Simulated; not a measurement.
**Run report: AlZnF₄, single-point calculation**

The run: single-point calculation of AlZnF₄ (P2/m, 6 atoms in the cell). Method and program: DFT, PBE, plane waves, PAW, no spin polarisation.

The structure is a generated one, with these elements put on the sites of a known structure type; it need not be a known phase. Figures and captions count atoms from 1; the log counts them from 0 in places.

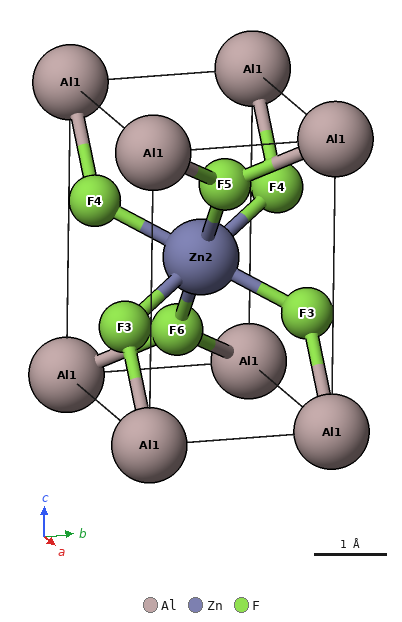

Fig. 1: The structure (ball-and-stick view of the cell of the calculation, seen slightly off an axis; atoms are numbered from 1 in the order of the input). Near neighbours in the crystal (not all of them lie inside the picture): Al has 6 F at 1.81 to 1.84 Å; Zn has 6 F at 1.68 to 1.78 Å; F has 1 Al at 1.84 Å and 2 Zn at 1.68 Å; F has 2 Al at 1.81 Å and 1 Zn at 1.78 Å.

The input:
```yaml
crystal:
  lattice:
    - [4.056161, 0.0, 0.0]
    - [0.0, 2.648447, 0.0]
    - [0.193497, 0.0, 4.26103]
  atoms:
    - { symbol: Al, position: [0.0, 0.0, 0.0] }
    - { symbol: Zn, position: [0.5, 0.5, 0.5] }
    - { symbol: F, position: [0.69, 0.0, 0.33] }
    - { symbol: F, position: [0.31, 0.0, 0.67] }
    - { symbol: F, position: [0.774, 0.5, 0.814] }
    - { symbol: F, position: [0.226, 0.5, 0.186] }
  symmetry: { tolerance: 0.0003 }
kpoints:
  mp_grid: { grid: [5, 7, 4], shift: [0, 0, 0] }
magnetization:
  spin_polarized: false
scf:
  occupations: { method: fermi_dirac, width: 0.0258 }
hamiltonian:
  pseudopotentials: { kind: paw }
  xc: pbe
basis:
  ecutwfc: 420
output:
  forces: true
  stress: true
  eigenvalues: true
  write_density: true
  write_potential: true
  elf: true
  volumetric_format: npy
accuracy: low
```

Run on 1 thread of Intel Xeon (Sapphire Rapids), 64 GiB of memory available, shared host.

Run as:
```bash
dft run input.yaml --threads 1 --pin off --max-ram 2560MiB --backend cpu --events-out ev --progress --plain --runs-dir out
```

The program's output:
```
Engine: dft, x86_64-unknown-linux-gnu
Pseudopotentials: kind: paw
Pseudopotential: Al, paw, valence charge 3, recommended cutoff 420 eV (normal), Al.paw
Pseudopotential: Zn, paw, valence charge 12, recommended cutoff 420 eV (normal), Zn.paw
Pseudopotential: F, paw, valence charge 7, recommended cutoff 420 eV (normal), F.paw
Functional definition: PBE
  parameter kappa = 0.804
  parameter beta = 0.06672455060314922
  exchange = pbe_x(kappa = kappa, mu = beta*pi^2/3)
  correlation = pbe_c(beta = beta)
Crystal: 6 atoms, lattice volume = 45.774 Å³
Basis set: ecut = 420 eV, 895 PW (Γ), exchange–correlation on 60×36×60 points (8 copies of the dense FFT grid, shifted against one another)
Bands: 28, of which v1, the nominal top of the filled ones, is band 22 counted from 1 (21 counted from 0)
Symmetry: 4 space group operations
Space group: P2/m (ITA 10), of the structure as read, at distance tolerance 1.1e-3 Å
k-points: 44 of 140
Non-local potential: Al, projectors of the file, l = 0: 2, l = 1: 2, l = 2: 1
Non-local potential: Zn, projectors of the file, l = 0: 2, l = 1: 2, l = 2: 3, l = 3: 1
Non-local potential: F, projectors of the file, l = 0: 2, l = 1: 2, l = 2: 1
PAW form: soft (Blöchl's): semilocal exchange-correlation on the pseudo side does not see the compensation charge
PAW one-centre angular grid: Al, 110 points (default); XC on 64 Gauss nodes
PAW one-centre angular grid: Zn, 590 points (default); XC on 64 Gauss nodes
PAW one-centre angular grid: F, 110 points (default); XC on 64 Gauss nodes
Initial density: superposition of atomic densities (neutral atoms: chi_scale 0, normalization atom), corrected by the library's trained network
Initial wavefunctions: pseudopotential atomic-orbital guess
Functional: x = pbe(κ = 0.804, μ = 0.2195149727645171), c = pbe(β = 0.06672455060314922)
SCF iter   1: F=—  HF=-7083.269917 eV  |F-HF|=—  |Δ(HF+E_count)|=         —  Δρ=1.54e-2  dr2=7.21e-2  ethr=1.77e-3  ⟨swp⟩=6.2  Hψ=5986  notcnv=0
preconditioner: auto → Kerker (q_TF=auto, 2.700 Å⁻¹)  [metal: Δε(μ)=0.046 eV  Ē_g=20.885 eV  σ=0.026 eV  W_gap=0.40  n_scr=10 (ndim 8)  ℏωp=36.0 eV  f_vac=0.002  D(μ)=0.31/eV (n_scr^D=0)]
SCF iter   2: F=—  HF=-7083.257140 eV  |F-HF|=—  |Δ(HF+E_count)|=   1.28e-2  Δρ=6.74e-3  dr2=2.56e-2  ethr=1.68e-4  ⟨swp⟩=2.0  Hψ=1840  notcnv=0  defer=67
preconditioner: auto → none  [insulator: Δε(μ)=0.221 eV  Ē_g=20.877 eV  σ=0.026 eV  W_gap=0.67  n_scr=10 (ndim 8)  ℏωp=36.0 eV  f_vac=0.000  D(μ)=0.37/eV (n_scr^D=0)  ε∞_Penn≈4.0]
SCF iter   3: F=—  HF=-7083.252233 eV  |F-HF|=—  |Δ(HF+E_count)|=   4.91e-3  Δρ=3.97e-3  dr2=6.44e-3  ethr=5.96e-5  ⟨swp⟩=3.0  Hψ=2333  notcnv=0  defer=67
SCF iter   4: F=—  HF=-7083.250388 eV  |F-HF|=—  |Δ(HF+E_count)|=   1.84e-3  Δρ=7.28e-4  dr2=2.84e-4  ethr=1.50e-5  ⟨swp⟩=2.1  Hψ=2466  notcnv=0  defer=67
SCF iter   5: F=—  HF=-7083.250432 eV  |F-HF|=—  |Δ(HF+E_count)|=   4.39e-5  Δρ=6.20e-4  dr2=8.83e-5  ethr=6.61e-7  ⟨swp⟩=2.0  Hψ=1968  notcnv=0  defer=67
SCF iter   6: F=—  HF=-7083.250668 eV  |F-HF|=—  |Δ(HF+E_count)|=   2.36e-4  Δρ=8.09e-5  dr2=1.29e-6  ethr=2.05e-7  ⟨swp⟩=2.0  Hψ=1887  notcnv=0  defer=67
SCF iter   7: F=—  HF=-7083.250669 eV  |F-HF|=—  |Δ(HF+E_count)|=   9.87e-7  Δρ=3.25e-5  dr2=2.70e-7  ethr=2.99e-9  ⟨swp⟩=2.0  Hψ=1952  notcnv=0  defer=67
SCF iter   8: F=-7083.250669 eV  HF=-7083.250669 eV  |F-HF|=1.48e-9  |Δ(HF+E_count)|=   7.38e-8  Δρ=5.29e-6  dr2=8.14e-9  ethr=2.33e-10  ⟨swp⟩=13.3  Hψ=9110  notcnv=0
SCF 1 converged in 8 iterations: F = -7083.250669 eV  dr2 = 8.14e-9
  greatest PAW one-centre occupation: 0.998 electrons in one spin orbital (limit 2), on the Zn atom at site 1 (counted from 0), in its partial waves of l = 2
SCF converged after 8 iterations
Free energy (F): -7083.250669 eV
Harris-Foulkes:  -7083.250669 eV  (|F-HF|=1.48e-9)
Internal energy: -7083.250073 eV  (E = F + TS)
E sigma→0 (E₀):  -7083.250371 eV
Entropy (-TS):   -0.000596 eV (-0.099 meV/atom)
Fermi energy:    18.384305 eV
--- Per-component energies (eV) ---
  E_band       = 73.186840
  E_kinetic    = 1025.627402
  E_local      = -3985.299533  (includes V_loc(G=0)·N_el)
  E_nonlocal   = 941.873911
  E_hartree    = 1640.732812
  E_xc         = -505.762843
  E_vxc        = -503.620341  (∫ρ·V_xc dr)
  E_paw        = -3113.435609  (= ΣΔE_a)
  E_vpaw       = -686.868897  (= ΣTr[D̂ρ^β])
  E_aug_tail   = 0.008095  (compensation charges beyond the density's cutoff)
  E_ewald      = -3086.994307
  E_smearing   = -0.000596  (= −TS)
  E_closure    = -0.000000  (closes the sum)
  Σ components = -7083.250669   (vs F -7083.250669, Δ=0.00e0)
--- Forces (eV/Å), atoms counted from 1 ---
  atom   1  Al    -0.00000000     0.00000000     0.00000000
  atom   2  Zn     0.00000000     0.00000000    -0.00000000
  atom   3  F      7.02268638     0.00000000    -6.46536288
  atom   4  F     -7.02268638    -0.00000000     6.46536288
  atom   5  F      1.69602311    -0.00000000     2.29405991
  atom   6  F     -1.69602311     0.00000000    -2.29405991
  max |Σ_I F_I| component: 8.88e-16 eV/Å
--- Stress (GPa, compression-positive) ---
      129.277952       0.000000      -3.521417
        0.000000     187.909671      -0.000000
       -3.521398      -0.000000     132.479110
  P = ⅓ Tr σ = 149.8889 GPa (1498.889 kbar)
--- Band table (eV; the first three rows and the last of 44) ---
  k-point 0: bands = ["-16.1760", "-14.2238", "-14.1592", "-13.9273", "-0.4178", "1.9064", "2.0310", "2.0608", "2.7542", "3.7638", "3.8761", "4.7019", "5.7095", "6.3042", "6.5809", "6.6021", "7.2656", "7.3386", "8.1061", "9.8709", "11.2810", "15.0865", "20.0031", "20.3496", "21.3481", "22.6536", "24.1078", "26.7576"]
  k-point 1: bands = ["-15.9903", "-14.6708", "-14.0931", "-13.7831", "-0.0825", "1.6040", "2.0087", "2.3990", "2.6995", "4.0352", "4.2156", "4.6799", "5.3504", "5.5625", "6.2607", "6.5284", "7.3318", "7.3586", "8.1726", "9.9612", "11.2936", "15.9553", "19.5888", "20.5395", "21.6570", "23.4298", "24.0200", "25.9847"]
  k-point 2: bands = ["-15.6602", "-15.1343", "-14.0727", "-13.7204", "0.3395", "1.2878", "1.9876", "2.5527", "3.2939", "3.9734", "4.2934", "4.5556", "4.7858", "5.4235", "6.1292", "6.1582", "7.3189", "7.3903", "8.2200", "10.0360", "11.3069", "17.4080", "18.3025", "21.4135", "21.9597", "23.1944", "25.1766", "25.9246"]
  k-point 43: bands = ["-14.7217", "-14.3711", "-14.0516", "-14.0308", "0.5663", "1.0424", "1.3651", "1.6564", "2.6899", "3.0939", "3.9851", "4.1759", "4.8219", "5.0538", "5.8037", "6.1050", "7.1833", "7.4666", "8.3059", "9.7892", "10.1009", "20.0191", "21.0449", "21.3266", "22.5873", "23.2071", "24.1211", "25.2643"]
```

File rho_z.tsv:
```
# z_ang	rho[e/angstrom^3]
# format = dft-planar-average/11
# lattice	4.056161000	0.000000000	0.000000000
# lattice	0.000000000	2.648447000	0.000000000
# lattice	0.193497000	0.000000000	4.261030000
# sites	6
# site	13	0.000000000	0.000000000	0.000000000
# site	30	2.124829000	1.324223500	2.130515000
# site	9	2.862605100	0.000000000	1.406139900
# site	9	1.387052900	0.000000000	2.854890100
# site	9	3.296975172	1.324223500	3.468478420
# site	9	0.952682828	1.324223500	0.792551580
0.000000	2.328876e-1
0.142181	2.636306e-1
0.284361	3.666103e-1
0.426542	5.555395e-1
0.568723	7.949258e-1
0.710904	9.947277e-1
0.853084	1.091275e0
0.995265	1.108745e0
1.137446	1.112981e0
1.279626	1.127825e0
1.421807	1.113552e0
1.563988	1.035340e0
1.706168	9.782604e-1
1.848349	1.120828e0
1.990530	1.471401e0
2.132711	1.677627e0
2.274891	1.471401e0
2.417072	1.120828e0
2.559253	9.782604e-1
2.701433	1.035340e0
2.843614	1.113552e0
2.985795	1.127825e0
3.127976	1.112981e0
3.270156	1.108745e0
3.412337	1.091275e0
3.554518	9.947277e-1
3.696698	7.949258e-1
3.838879	5.555395e-1
3.981060	3.666103e-1
4.123240	2.636306e-1
```

Summary:

```csv
quantity,value
outcome,converged
space group (tolerance 0.01 Å),P2/m (10)
electrons treated,43
free energy,−7083.2507 eV
Fermi energy,18.384 eV
pressure,149.89 GPa
largest force (length of the vector),9.546 eV/Å
wall time,3 s
peak memory,0.39 GiB
```

Remarks:

Settings chosen away from the usual ones: accuracy set to low. These settings are looser than, or depart from, a standard set-up, so the numbers are not reference values for this system. The input asks for low accuracy. The cell holds an odd number of electrons but the run has no spin polarisation, so it comes out as a metal.
